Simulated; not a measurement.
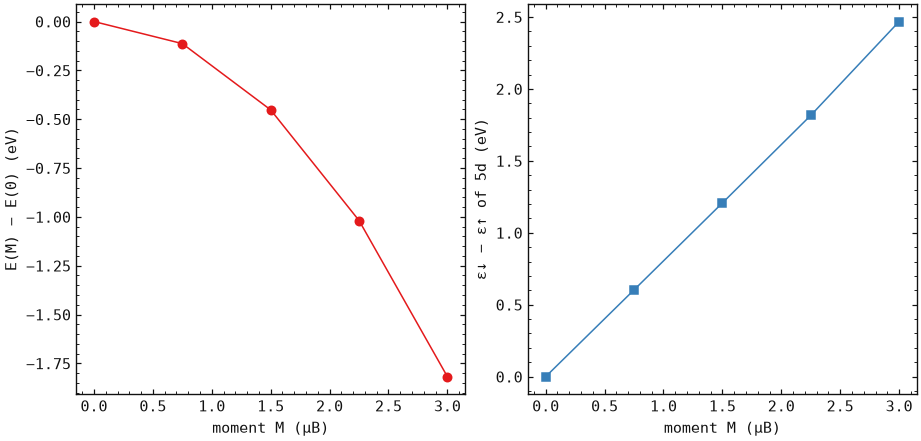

For W³⁺ in [Xe] 4f14 5d3, the spin moment of the 5d shell is fixed at a series of values. Level of theory: scalar-relativistic Kohn-Sham, PBE, spin-polarised, spherical densities, point nucleus. Computed with the in-house radial solver. The plot shows the energy and the exchange splitting.

**What is the spin-polarisation energy, and which exchange integral follows?**

The energy falls with the moment, to −1.82 eV at M = 3 μB, the largest moment run, in line with Hund's first rule (at fractional spins the functional's fractional-spin error adds to the fall). A fit E = −I M²/4 gives an exchange integral I of about 0.81 eV, and the exchange splitting grows nearly in proportion to M, to 2.47 eV (0.82 eV per μB).

Timing: 5 timed runs behind this needed 0.3 to 0.31 s of wall time each (median 0.31 s), on one thread (processor not recorded).
